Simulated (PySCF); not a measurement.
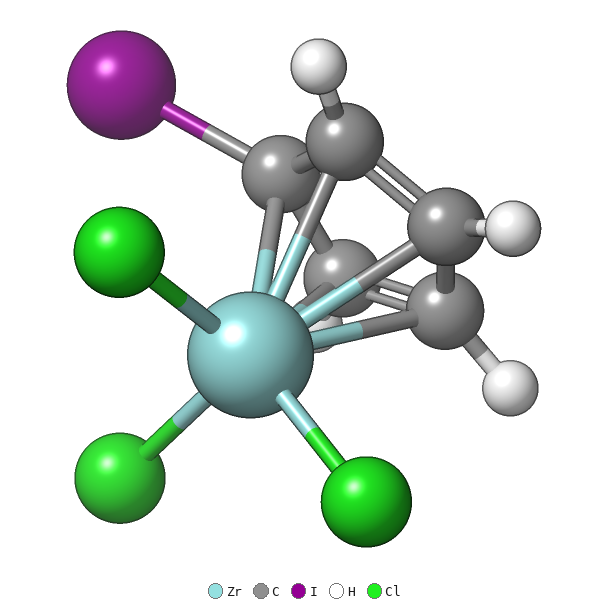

A ball-and-stick model of a molecule. Double and triple bonds are drawn as two and three sticks.

Charge 0, singlet. The computed structure is the end point of a PBE0-D3(BJ)/def2-SVP optimisation. No frequency run is at hand to confirm it as a minimum.

Describe the molecule.

Formula C5H4Cl3IZr. SMILES: `[Cl][Zr+]1234([Cl])([Cl])<-[cH]5[cH]->1[cH]->2[c-]->3(I)[cH]->45`. Among its groups: C–I bond.

Timing: the PBE0-D3(BJ)/def2-SVP geometry optimisation behind this (14 atoms in its input) took 10 min (wall time) on one thread of Arm Neoverse V1, with a peak memory of 1.2 GiB. The host was shared, so the time is rough.
